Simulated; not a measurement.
**TaN: single-point calculation**

The run: single-point calculation of TaN (P6₃mc, 8 atoms in the cell). Method and program: DFT, revPBE, plane waves, norm-conserving potentials.

The structure was built on a prototype by a generator; it need not be a known phase.

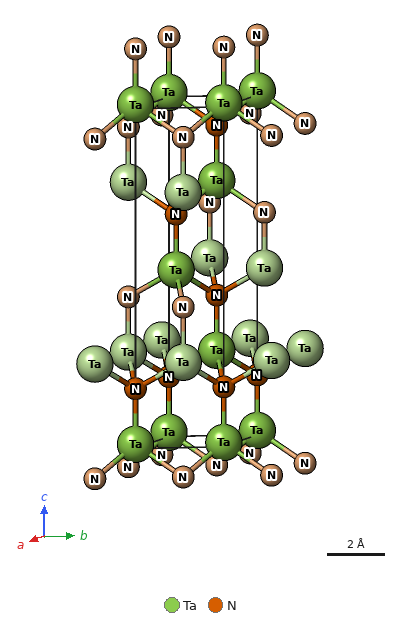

Figure 1. The input geometry (ball-and-stick view of the cell of the calculation, seen slightly off an axis; neighbours outside the cell are drawn fainter). Near neighbours in the crystal (not all of them lie inside the picture): Ta has 4 N at 1.98 to 2.12 Å; N has 4 Ta at 1.98 to 2.12 Å.

The input
```yaml
crystal:
  lattice:
    - [3.1618835964, 0.0, 0.0]
    - [-1.5809417982, 2.7382715183, 0.0]
    - [0.0, 0.0, 12.174180783]
  atoms:
    - { symbol: Ta, position: [0.0, 0.0, 0.0124309704] }
    - { symbol: "N", position: [0.0, 0.0, 0.1761282482] }
    - { symbol: Ta, position: [0.3333333333, 0.6666666667, 0.2620764295] }
    - { symbol: "N", position: [0.3333333333, 0.6666666667, 0.4243643519] }
    - { symbol: Ta, position: [0.6666666667, 0.3333333333, 0.5124309704] }
    - { symbol: "N", position: [0.6666666667, 0.3333333333, 0.6761282482] }
    - { symbol: Ta, position: [0.3333333333, 0.6666666667, 0.7620764295] }
    - { symbol: "N", position: [0.3333333333, 0.6666666667, 0.9243643519] }
kpoints:
  mp_grid: { grid: [30, 30, 8] }
hamiltonian:
  xc: revpbe
  pseudopotentials: { kind: nc, accuracy: standard }
scf:
  occupations: { method: gaussian, width: 0.1 }
output:
  forces: true
  eigenvalues: true
  stress: true
```

Machine: 1 thread of Intel Xeon (Sapphire Rapids), 16 GiB of memory available, shared host.

Run as:
```bash
dft run input.yaml --threads 1 --pin off --max-ram 2560MiB --backend cpu --events-out ev --progress --plain --runs-dir out
```

What the program printed
```
Engine: dft, x86_64-unknown-linux-gnu
Pseudopotentials: kind: nc
Pseudopotential: Ta, nc, valence charge 13, recommended cutoff 789.130201 eV (normal), Ta.nc.paw (PseudoDojo's, or run here from an input of PseudoDojo's; its table is named by hamiltonian.pseudopotentials.accuracy)
Pseudopotential: N, nc, valence charge 5, recommended cutoff 1142.878222 eV (normal), N.nc.paw (PseudoDojo's, or run here from an input of PseudoDojo's; its table is named by hamiltonian.pseudopotentials.accuracy)
Functional definition: revPBE
  parameter kappa = 1.245
  parameter beta = 0.06672455060314922
  exchange = pbe_x(kappa = kappa, mu = beta*pi^2/3)
  correlation = pbe_c(beta = beta)
name one with --spill-dir DIR, on a local disk that has 1.26 GiB free on top of a fifth of its size, which is kept free (a 1 TiB disk: 206.06 GiB free)
with nothing else changed it takes a maximum of at least 3.33 GiB, with nothing to spare, and 3.67 GiB leaves up to a tenth: --max-ram 3.67GiB where that set the maximum, else more of the term that did, and with no share typed, where 3.67 GiB is over 0.88 of the host's memory or its container's limit, a share of 0.88 or more that holds the maximum too (--max-ram-frac F), where one does; The budget is ten elevenths of this run's memory maximum, which was set by `override`, `--max-ram`. Only more of that lifts it, as far as the next of its terms, where there is one: `probe`, the memory found free on the host or within its container's limit (plus what this process already holds); `hard-limit-fraction`, `--max-ram-frac`'s share of the host's memory or its container's limit, at most the whole. Or run on fewer --threads (every phase holds memory for each worker), or reduce the deck (k-points, bands, cutoff, basis.xc_grid; a resume cannot: its deck is fixed); --dry-run prints the memory plan (there is none under scf.eigensolver.kind: dense, nor of a phonons: deck that is refused for the q-mesh of its integrals; under relax.cell it leaves out what runs after the relaxation; the manual's page Python interface lists what else it leaves out, under The engine at run.memory_plan())
```

What the run reported

```csv
quantity,value
outcome,refused by the program
space group (tolerance 0.01 Å),P6₃mc (186)
```

Diagnosis

Settings chosen away from the usual ones: hamiltonian.xc set to revpbe (from pbe); hamiltonian.pseudopotentials set to {"kind": "nc", "accuracy": "standard"}; basis.ecutwfc removed. The program refused the input: “memory limit exceeded: the `cold-start seed` phase needs 3.33 GiB against the run's memory maximum of 2.50 GiB; largest carriers: wavefunctions 2.76 GiB, unmodelled-tail allowance 0.28 GiB, plane-wave basis 0.25 GiB, ion tables 0.03 GiB, trial-orbital tables 0.01 GiB …”

Time and hardware: the run behind this (8 atoms in its input) lasted 11 s of wall time on one thread of Intel Xeon Platinum 8488C (Sapphire Rapids). The machine was shared, and the program was a development build.
